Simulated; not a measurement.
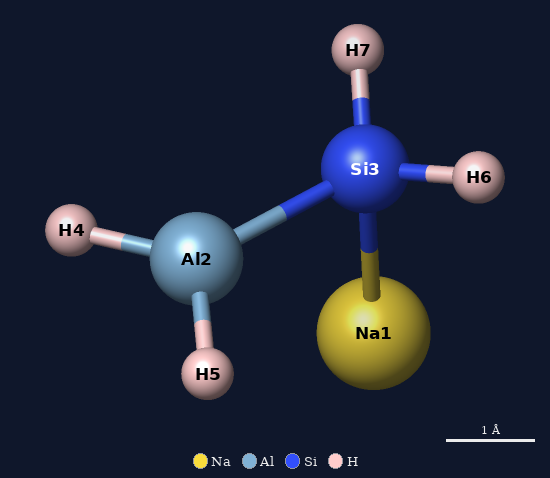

The computed structure is the end point of a PBE0-D4/def2-TZVP optimisation. No frequency run is at hand to confirm it as a minimum.

**Which bond is the longest?**

Na1–Si3, 2.811 Å.

Cost: the PBE0-D4/def2-TZVP run behind this (7 atoms in its input) took 23 s of wall time on 2 threads of Arm Neoverse V2. The host was shared with other jobs. The program was a development build.
